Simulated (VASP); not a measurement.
## HRh10O: core-level shifts

Which atoms of HRh10O bind their core electrons more tightly, and does the hole change the order?

Main program and level: VASP 6.6.1; PBEsol, no spin polarisation; plane waves and PAW (H, O, Rh_pv), in the first sound run; inputs show where later runs differ.

## (1) The starting structure

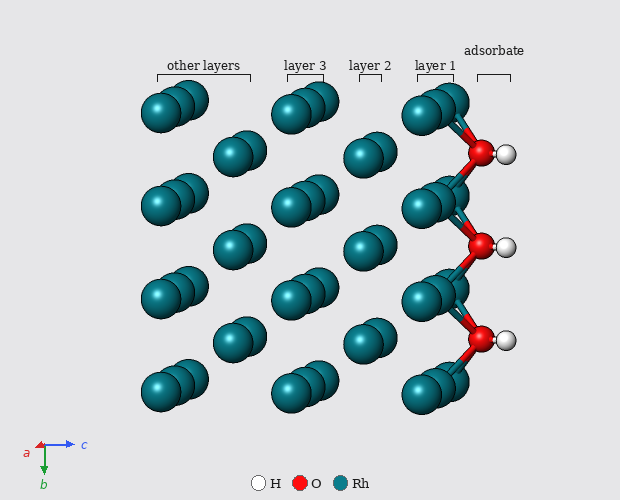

The cell as given, from the side, with the c axis across the page (hydrogen white, oxygen red, rhodium blue). 1×3×1 cells are drawn. Bonds to atoms that aren't drawn are left out. Some periodic images of atoms are drawn too.

The cell holds 12 atoms: 1 H, 1 O and 10 Rh. Its edges and angles: a = 5.416 Å, b = 2.708 Å, c = 24.610 Å, α = 90.0°, β = 90.0°, γ = 90.0°. It derives from Rh. Adsorbate: added OH, site hollow, coverage in monolayers 0.5, cell 2x1, faces one. Regions: adsorbate, 2 atoms (1 H and 1 O); layer 1, 2 atoms (2 Rh); layer 2, 2 atoms (2 Rh); layer 3, 2 atoms (2 Rh); other layers, 4 atoms (4 Rh). Vacuum lies along c.

## (2) Relaxation

The free atoms are relaxed first inside the given cell, which is kept (ISIF = 0), since local probes depend on the positions.

INCAR

```
SYSTEM = HRh10O
PREC = Normal
ENCUT = 400
EDIFF = 1E-05
NELM = 100
ISMEAR = 0
SIGMA = 0.1
LREAL = Auto
ALGO = Fast
GGA = PS
NBANDS = 97
LASPH = .TRUE.
LWAVE = .FALSE.
LCHARG = .FALSE.
KPAR = 2
NCORE = 4
IBRION = 2
NSW = 50
ISIF = 0
EDIFFG = -0.05
```

POSCAR

```
HRh10O
1.0
    5.4164379439      0.0000000000      0.0000000000
    0.0000000000      2.7082189719      0.0000000000
    0.0000000000      0.0000000000     24.6100000000
H O Rh
1 1 10
Selective dynamics
Direct
    0.3524531650      0.5000000000      0.6952458350  T T T
    0.2527131990      0.5000000000      0.6627387240  T T T
    0.0000000000      0.0000000000      0.6160097520  T T T
    0.5000000000      0.0000000000      0.6160097520  T T T
    0.2500000000      0.5000000000      0.5381958550  T T T
    0.7500000000      0.5000000000      0.5381958550  T T T
    0.0000000000      0.0000000000      0.4603819590  F F F
    0.5000000000      0.0000000000      0.4603819590  F F F
    0.2500000000      0.5000000000      0.3825680620  F F F
    0.7500000000      0.5000000000      0.3825680620  F F F
    0.0000000000      0.0000000000      0.3047541650  F F F
    0.5000000000      0.0000000000      0.3047541650  F F F
```

KPOINTS

```
Automatic mesh
0
Gamma
4 7 1
0 0 0
```

The projector-augmented-wave data sets are H, O and Rh_pv (PBE family, release 64).

On the command line:

```sh
mpirun -np 8 vasp_std
```

Log:

```text
[banner, memory and clock lines left out]
running    8 mpi-ranks, on    1 nodes
 distrk:  each k-point on    4 cores,    2 groups
 distr:  one band on    4 cores,    1 groups

 POSCAR found type information on POSCAR H O Rh
 POSCAR found :  3 types and      12 ions
|                                                                             |
|               ----> ADVICE to this user running VASP <----                  |
|                                                                             |
|     You enforced a specific xc type in the INCAR file but a different       |
|     [... a line on the potential file left out ...]
|     I HOPE YOU KNOW WHAT YOU ARE DOING!                                     |
|                                                                             |

 LDA part: xc-table for (Slater+PW92), standard interpolation
 POSCAR, INCAR and KPOINTS ok, starting setup
 FFT: planning ... GRIDC
 FFT: planning ... GRID_SOFT
 FFT: planning ... GRID
 WAVECAR not read
 entering main loop
       N       E                     dE             d eps       ncg     rms          rms(c)
DAV:   1     0.148282249591E+04    0.14828E+04   -0.89746E+04  2984   0.131E+03
DAV:   2    -0.395251633502E+02   -0.15223E+04   -0.14682E+04  2551   0.434E+02
DAV:   3    -0.924711109236E+02   -0.52946E+02   -0.50575E+02  2556   0.830E+01
DAV:   4    -0.936309848179E+02   -0.11599E+01   -0.11555E+01  2488   0.116E+01
DAV:   5    -0.936717677031E+02   -0.40783E-01   -0.40766E-01  2847   0.197E+00    0.318E+01
RMM:   6    -0.924583059061E+02    0.12135E+01   -0.25930E+01  2328   0.191E+01    0.289E+01
RMM:   7    -0.143367266305E+03   -0.50909E+02   -0.15381E+01  2352   0.109E+01    0.532E+01
RMM:   8    -0.105821671273E+03    0.37546E+02   -0.74858E+00  2335   0.782E+00    0.341E+01
RMM:   9    -0.894494929146E+02    0.16372E+02   -0.66350E+00  2351   0.856E+00    0.175E+01
RMM:  10    -0.890716074787E+02    0.37789E+00   -0.35653E+00  2340   0.604E+00    0.167E+01
RMM:  11    -0.867009143133E+02    0.23707E+01   -0.16149E+00  2329   0.444E+00    0.440E+00
RMM:  12    -0.866678371299E+02    0.33077E-01   -0.30517E-01  2330   0.183E+00    0.459E+00
RMM:  13    -0.865543222324E+02    0.11351E+00   -0.97337E-02  2329   0.116E+00    0.316E+00
RMM:  14    -0.865314552218E+02    0.22867E-01   -0.55172E-02  2328   0.791E-01    0.239E+00
RMM:  15    -0.864996438939E+02    0.31811E-01   -0.39270E-02  2332   0.722E-01    0.138E+00
RMM:  16    -0.865006225191E+02   -0.97863E-03   -0.26274E-02  2331   0.536E-01    0.144E+00
RMM:  17    -0.864812882727E+02    0.19334E-01   -0.14391E-02  2334   0.416E-01    0.445E-01
RMM:  18    -0.864815478286E+02   -0.25956E-03   -0.37024E-03  2331   0.205E-01    0.471E-01
RMM:  19    -0.864796882104E+02    0.18596E-02   -0.23444E-03  2332   0.172E-01    0.202E-01
RMM:  20    -0.864797050350E+02   -0.16825E-04   -0.10779E-03  2337   0.104E-01    0.190E-01
RMM:  21    -0.864794141964E+02    0.29084E-03   -0.60915E-04  2284   0.818E-02    0.109E-01
RMM:  22    -0.864798903769E+02   -0.47618E-03   -0.40938E-04  2156   0.492E-02    0.146E-01
RMM:  23    -0.864799601177E+02   -0.69741E-04   -0.21479E-04  2048   0.337E-02    0.471E-02
RMM:  24    -0.864802802433E+02   -0.32013E-03   -0.14406E-04  2057   0.265E-02    0.695E-02
RMM:  25    -0.864803650821E+02   -0.84839E-04   -0.42881E-05  1741   0.186E-02    0.522E-02
RMM:  26    -0.864805145559E+02   -0.14947E-03   -0.36250E-05  1638   0.146E-02    0.332E-02
RMM:  27    -0.864805748164E+02   -0.60261E-04   -0.18807E-05  1451   0.798E-03    0.137E-02
RMM:  28    -0.864806392374E+02   -0.64421E-04   -0.12976E-05  1224   0.555E-03    0.543E-03
RMM:  29    -0.864807106176E+02   -0.71380E-04   -0.99555E-06  1078   0.454E-03    0.322E-03
RMM:  30    -0.864807729233E+02   -0.62306E-04   -0.45989E-06   832   0.333E-03    0.275E-03
RMM:  31    -0.864808209702E+02   -0.48047E-04   -0.36361E-06   813   0.309E-03    0.131E-03
RMM:  32    -0.864808479568E+02   -0.26987E-04   -0.29252E-06   933   0.338E-03    0.170E-03
RMM:  33    -0.864808581308E+02   -0.10174E-04   -0.14944E-06   585   0.250E-03    0.348E-04
RMM:  34    -0.864808608207E+02   -0.26899E-05   -0.57106E-07   538   0.231E-03
   1 F= -.86480861E+02 E0= -.86431985E+02  d E =-.864809E+02
 curvature:   0.00 expect dE= 0.000E+00 dE for cont linesearch  0.000E+00
 trial: gam= 0.00000 g(F)=  0.434E+00 g(S)=  0.000E+00 ort = 0.000E+00 (trialstep = 0.100E+01)
 search vector abs. value=  0.434E+00
 bond charge predicted
       N       E                     dE             d eps       ncg     rms          rms(c)
DAV:   1    -0.852494584247E+02    0.12314E+01   -0.13139E+02  2946   0.872E+01    0.251E+00
RMM:   2    -0.880474620223E+02   -0.27980E+01   -0.15770E+01  2330   0.169E+01    0.132E+01
RMM:   3    -0.868484440583E+02    0.11990E+01   -0.14471E+00  2335   0.526E+00    0.429E+00
RMM:   4    -0.868051537209E+02    0.43290E-01   -0.40665E-01  2367   0.234E+00    0.357E+00
RMM:   5    -0.867173876321E+02    0.87766E-01   -0.91425E-02  2349   0.119E+00    0.150E+00
RMM:   6    -0.867023252192E+02    0.15062E-01   -0.37556E-02  2343   0.733E-01    0.893E-01
RMM:   7    -0.867000484587E+02    0.22768E-02   -0.14739E-02  2338   0.448E-01    0.718E-01
RMM:   8    -0.866983570679E+02    0.16914E-02   -0.10091E-02  2340   0.357E-01    0.566E-01
RMM:   9    -0.866983985285E+02   -0.41461E-04   -0.78039E-03  2337   0.312E-01    0.517E-01
RMM:  10    -0.866962230265E+02    0.21755E-02   -0.29687E-03  2330   0.203E-01    0.169E-01
RMM:  11    -0.866963384084E+02   -0.11538E-03   -0.80405E-04  2326   0.103E-01    0.168E-01
RMM:  12    -0.866960628160E+02    0.27559E-03   -0.33397E-04  2310   0.705E-02    0.583E-02
RMM:  13    -0.866960818139E+02   -0.18998E-04   -0.12722E-04  2160   0.395E-02    0.579E-02
RMM:  14    -0.866960569432E+02    0.24871E-04   -0.62654E-05  1932   0.286E-02    0.156E-02
RMM:  15    -0.866960671291E+02   -0.10186E-04   -0.21202E-05  1479   0.161E-02    0.288E-02
RMM:  16    -0.866960615771E+02    0.55520E-05   -0.10405E-05  1285   0.119E-02
   2 F= -.86696062E+02 E0= -.86649323E+02  d E =-.215201E+00
[... from here on, the cycles between the ionic steps are left out ...]
   3 F= -.86696228E+02 E0= -.86649447E+02  d E =-.215367E+00
   4 F= -.86714163E+02 E0= -.86671107E+02  d E =-.179356E-01
   5 F= -.86766460E+02 E0= -.86721607E+02  d E =-.702329E-01
   6 F= -.86822005E+02 E0= -.86778283E+02  d E =-.555448E-01
   7 F= -.86889876E+02 E0= -.86848637E+02  d E =-.123416E+00
   8 F= -.86890184E+02 E0= -.86849118E+02  d E =-.123724E+00
   9 F= -.86900673E+02 E0= -.86859803E+02  d E =-.104891E-01
  10 F= -.86900885E+02 E0= -.86860033E+02  d E =-.107008E-01
  11 F= -.86909092E+02 E0= -.86868158E+02  d E =-.820731E-02
  12 F= -.86911614E+02 E0= -.86870637E+02  d E =-.107293E-01
  13 F= -.86913616E+02 E0= -.86872525E+02  d E =-.200128E-02
  14 F= -.86915899E+02 E0= -.86874474E+02  d E =-.428488E-02
  15 F= -.86917061E+02 E0= -.86875511E+02  d E =-.116154E-02
  16 F= -.86917048E+02 E0= -.86875446E+02  d E =-.114849E-02
  17 F= -.86918109E+02 E0= -.86876426E+02  d E =-.106093E-02
  18 F= -.86918314E+02 E0= -.86876525E+02  d E =-.126653E-02
  19 F= -.86918738E+02 E0= -.86876876E+02  d E =-.424208E-03
  20 F= -.86918895E+02 E0= -.86877056E+02  d E =-.580967E-03
 curvature:  -1.12 expect dE=-0.132E-02 dE for cont linesearch -0.140E-05
 trial: gam= 1.16859 g(F)=  0.118E-02 g(S)=  0.000E+00 ort = 0.477E-04 (trialstep = 0.335E+00)
 search vector abs. value=  0.377E-02
 bond charge predicted
       N       E                     dE             d eps       ncg     rms          rms(c)
DAV:   1    -0.869182168108E+02    0.67662E-03   -0.12893E-01  2761   0.262E+00    0.801E-02
RMM:   2    -0.869197796850E+02   -0.15629E-02   -0.10024E-02  2267   0.462E-01    0.285E-01
RMM:   3    -0.869194229718E+02    0.35671E-03   -0.94528E-04  2257   0.136E-01    0.182E-01
RMM:   4    -0.869192413109E+02    0.18166E-03   -0.29106E-04  2248   0.634E-02    0.103E-01
RMM:   5    -0.869192002430E+02    0.41068E-04   -0.79888E-05  2091   0.342E-02    0.748E-02
RMM:   6    -0.869191660531E+02    0.34190E-04   -0.38670E-05  1781   0.240E-02    0.420E-02
RMM:   7    -0.869191720816E+02   -0.60286E-05   -0.22253E-05  1480   0.172E-02
  21 F= -.86919172E+02 E0= -.86877322E+02  d E =-.276896E-03
 trial-energy change:   -0.000277  1 .order   -0.000271   -0.000413   -0.000128
 step:   0.4858(harm=  0.4858)  dis= 0.00314  next Energy=   -86.919195 (dE=-0.299E-03)
 reached required accuracy - stopping structural energy minimisation
```

It took 8.1 min on 8 MPI ranks of Intel Xeon Platinum 8488C (Sapphire Rapids), shared host; peak memory 1.8 GiB; 64 min of CPU time.

The logs omit lines about the potential files and the build; timing stands in the text.

Parts of OUTCAR (step 2):

```text
ion  position               nearest neighbor table
   1  0.352  0.500  0.695-   2 0.97
   2  0.253  0.500  0.663-   1 0.97   4 2.22   4 2.22   3 2.24   3 2.24
   3  0.000  0.000  0.616-   2 2.24   2 2.24   4 2.71   4 2.71   5 2.71   5 2.71   6 2.71   6 2.71

  LATTYP: Found a simple orthorhombic cell.
 ALAT       =     2.7082189719
 B/A-ratio  =     2.0000000000
 C/A-ratio  =     9.0871529427

 Subroutine GETGRP returns: Found  2 space group operations
 (whereof  2 operations were pure point group operations)

The static configuration has the point symmetry C_1h.

 Found     12 irreducible k-points:

   k-points           NKPTS =     12   k-points in BZ     NKDIM =     12   number of bands    NBANDS=     97

   dimension x,y,z NGX =    28 NGY =   14 NGZ =  120
   dimension x,y,z NGXF=    56 NGYF=   28 NGZF=  240

   ENCUT  =  400.0 eV  29.40 Ry    5.42 a.u.   8.83  4.42 40.13*2*pi/ulx,y,z

   NELECT =     157.0000    total number of electrons

 k-points in reciprocal lattice and weights: Automatic mesh
   0.00000000  0.00000000  0.00000000       0.036
   0.25000000  0.00000000  0.00000000       0.071
   0.50000000  0.00000000  0.00000000       0.036
   0.00000000  0.14285714  0.00000000       0.071
   0.25000000  0.14285714  0.00000000       0.143
   0.50000000  0.14285714  0.00000000       0.071
   0.00000000  0.28571429  0.00000000       0.071
   0.25000000  0.28571429  0.00000000       0.143
   0.50000000  0.28571429  0.00000000       0.071
   0.00000000  0.42857143  0.00000000       0.071
   0.25000000  0.42857143  0.00000000       0.143
   0.50000000  0.42857143  0.00000000       0.071

 average (electrostatic) potential at core
       1 -38.0923       2 -74.7801       3 -79.9572       4 -80.2949       5 -80.4747
       6 -80.6634       7 -80.3823       8 -80.3813       9 -80.3580      10 -80.3328
      11 -79.7317      12 -79.7301

 E-fermi :   2.1119

 k-point     1 :       0.0000    0.0000    0.0000
  band No.  band energies     occupation
    ...
     75       1.5412      2.00000
     76       1.9080      1.99607
     77       2.0021      1.87979
     78       2.0387      1.69954
     79       2.1443      0.64741
     80       2.1623      0.47671
     81       2.2988      0.00822
     82       2.4668      0.00000
     83       2.5104      0.00000
     84       2.5822      0.00000
    ...

 k-point     2 :       0.2500    0.0000    0.0000
  band No.  band energies     occupation
    ...
     76       1.5743      2.00000
     77       1.6649      2.00000
     78       1.6685      2.00000
     79       1.9552      1.97340
     80       1.9825      1.93286
     81       2.2184      0.13230
     82       2.2982      0.00843
     83       2.3128      0.00450
     84       2.4282      0.00001
     85       2.5691      0.00000
    ...

 k-point     3 :       0.5000    0.0000    0.0000
  band No.  band energies     occupation
    ...
     78       1.4665      2.00000
     79       1.5049      2.00000
     80       1.5232      2.00000
     81       1.8795      1.99899
     82       2.1253      0.85008
     83       2.2759      0.02045
     84       2.3289      0.00215
     85       2.5516      0.00000
     86       2.6819      0.00000
     87       2.7275      0.00000
    ...

  energy-cutoff  :      400.00
  volume of cell :      361.00
      direct lattice vectors                 reciprocal lattice vectors
     5.416437944  0.000000000  0.000000000     0.184623180  0.000000000  0.000000000
     0.000000000  2.708218972  0.000000000     0.000000000  0.369246361  0.000000000
     0.000000000  0.000000000 24.610000000     0.000000000  0.000000000  0.040633889

 POSITION                                       TOTAL-FORCE (eV/Angst)
 -----------------------------------------------------------------------------------
      1.79357      1.35411     17.26534         0.024667      0.000000      0.020923
      1.59892      1.35411     16.30319        -0.000009      0.000000      0.022779
      5.38040      0.00000     14.99086         0.026603      0.000000      0.037985
      2.72384      0.00000     15.04270        -0.001424      0.000000     -0.009748
      1.32790      1.35411     13.15775        -0.003436      0.000000     -0.033611
      4.02927      1.35411     13.26376         0.026265      0.000000      0.028340
      0.00000      0.00000     11.33000        -0.063025      0.000000     -0.546270
      2.70822      0.00000     11.33000        -0.034051      0.000000     -0.346936
      1.35411      1.35411      9.41500        -0.009202      0.000000     -0.704084
      4.06233      1.35411      9.41500         0.055074      0.000000     -0.587692
      0.00000      0.00000      7.50000        -0.015895      0.000000      1.064153
      2.70822      0.00000      7.50000        -0.005568      0.000000      1.054162
 -----------------------------------------------------------------------------------
    total drift:                                0.000584      0.000000     -0.005388

  FREE ENERGIE OF THE ION-ELECTRON SYSTEM (eV)
  ---------------------------------------------------
  free  energy   TOTEN  =       -86.9191720816 eV

  energy  without entropy=      -86.8354721288  energy(sigma->0) =      -86.87732211

 reached required accuracy - stopping structural energy minimisation

[... 3 further parts left out ...]
```

CONTCAR:

```
HRh10O
   1.00000000000000
     5.4164379439000001    0.0000000000000000    0.0000000000000000
     0.0000000000000000    2.7082189719000000    0.0000000000000000
     0.0000000000000000    0.0000000000000000   24.6099999999999994
  H               O               Rh
     1     1    10
Selective dynamics
Direct
     0.3311342956203814    0.5000000000000000    0.7015580673380122   T   T   T
     0.2951971867280219    0.5000000000000000    0.6624620737805711   T   T   T
     0.9933460162617587    0.0000000000000000    0.6091368893374972   T   T   T
     0.5028831913733813    0.0000000000000000    0.6112434303046529   T   T   T
     0.2451617717272004    0.5000000000000000    0.5346503788683705   T   T   T
     0.7438962021544977    0.5000000000000000    0.5389580726670984   T   T   T
     0.0000000000000000    0.0000000000000000    0.4603819590000029   F   F   F
     0.5000000000000000    0.0000000000000000    0.4603819590000029   F   F   F
     0.2500000000000000    0.5000000000000000    0.3825680619999972   F   F   F
     0.7500000000000000    0.5000000000000000    0.3825680619999972   F   F   F
     0.0000000000000000    0.0000000000000000    0.3047541649999985   F   F   F
     0.5000000000000000    0.0000000000000000    0.3047541649999985   F   F   F
```

The PAW data sets were made with PBE, which is usual practice but a small mismatch for other functionals. The run keeps the 2 symmetry operations of its start, so it cannot find a distortion of lower symmetry.

Step by step:

```
step  energy less that of the first step (eV)  largest force (eV/Å)
   1                                   0.0000                1.6157
   2                                  -0.2152                2.0452
   3                                  -0.2154                2.0065
   4                                  -0.2333                2.3816
   5                                  -0.2856                1.0631
   6                                  -0.3411                1.0636
   7                                  -0.4090                1.0632
   8                                  -0.4093                1.0609
   9                                  -0.4198                1.0658
  10                                  -0.4200                1.0656
  11                                  -0.4282                1.0653
  12                                  -0.4308                1.0675
  13                                  -0.4328                1.0614
  14                                  -0.4350                1.0651
  15                                  -0.4362                1.0638
  16                                  -0.4362                1.0646
  17                                  -0.4372                1.0634
  18                                  -0.4375                1.0601
  19                                  -0.4379                1.0658
  20                                  -0.4380                1.0642
  21                                  -0.4383                1.0643
```

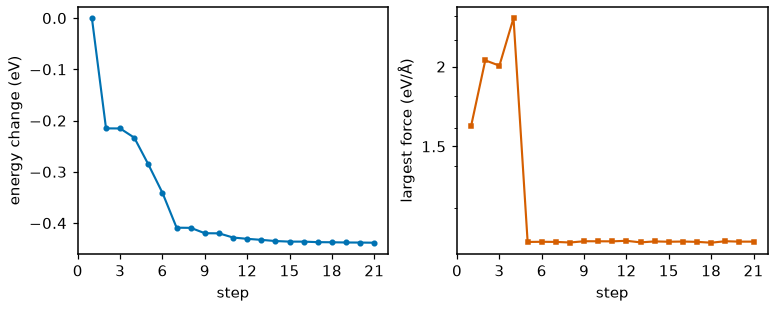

Energy and largest force along the relaxation.

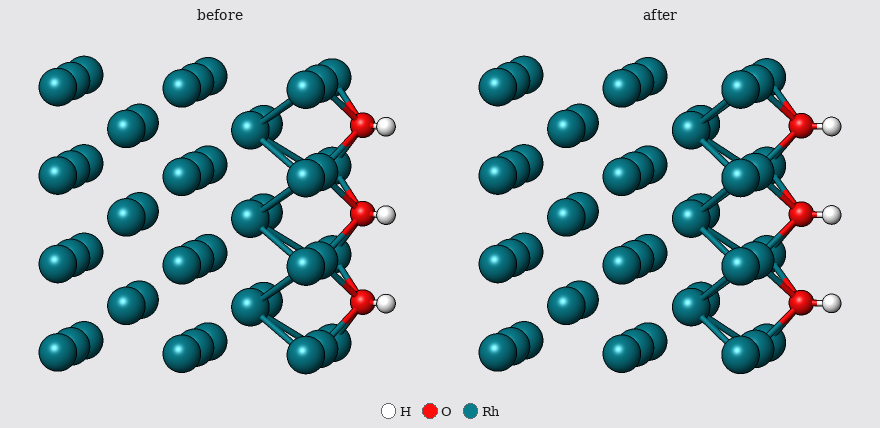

The structure before and after the relaxation, drawn at the same scale.

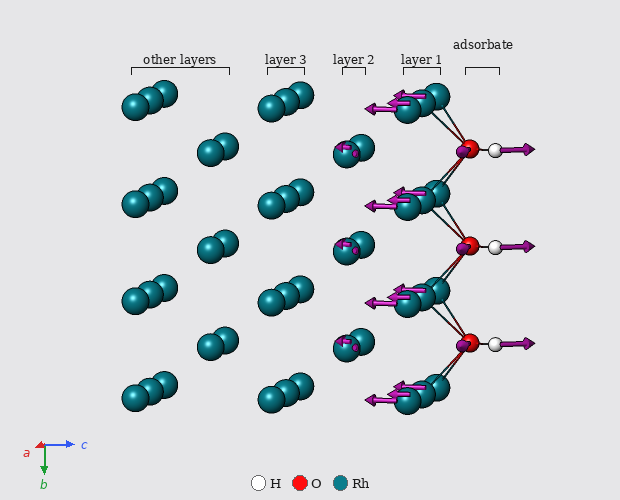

Displacements in the relaxation, exaggerated; the longest in the cell stands for 0.23 Å. Bonds to atoms that aren't drawn are left out. 1×3×1 cells are drawn. Some periodic images of atoms are drawn too.

The atoms that moved most (Å):

```
atom      dx     dy      dz  length
  O2   0.230  0.000  -0.007   0.230
  H1  -0.115  0.000   0.155   0.194
 Rh3  -0.036  0.000  -0.169   0.173
 Rh4   0.016  0.000  -0.117   0.118
 Rh5  -0.026  0.000  -0.087   0.091
 Rh6  -0.033  0.000   0.019   0.038
```

The relaxed structure:

```xyz
12
Lattice="5.4164 0.0000 0.0000 0.0000 2.7082 0.0000 0.0000 0.0000 24.6100" Properties=species:S:1:pos:R:3
H     1.7936    1.3541   17.2653
O     1.5989    1.3541   16.3032
Rh   -0.0360    0.0000   14.9909
Rh    2.7238    0.0000   15.0427
Rh    1.3279    1.3541   13.1577
Rh    4.0293    1.3541   13.2638
Rh    0.0000    0.0000   11.3300
Rh    2.7082    0.0000   11.3300
Rh    1.3541    1.3541    9.4150
Rh    4.0623    1.3541    9.4150
Rh    0.0000    0.0000    7.5000
Rh    2.7082    0.0000    7.5000
```

Numbers from this step:

```yaml
free_energy_toten: -86.9192 eV
energy_at_zero_smearing: -86.8773 eV
fermi_energy: 2.112 eV
```

The forces on the free atoms are under 0.05 eV/Å, while the fixed ones keep up to 1.1 eV/Å.

(Part 1 of 3 ends here.)

[Lines on the potential files, build, host, timing and source positions are cut from VASP's logs without a mark.]

[Logs are printed without paths, hosts, clocks, repeated set-up lines and the standing remarks that a program may print on its own settings, such as how far it seeks lower states.]

[Hosts, paths, dates, database ids (printed as entryN), source tags and the programs' standing remarks are cut or masked in the printed files.]
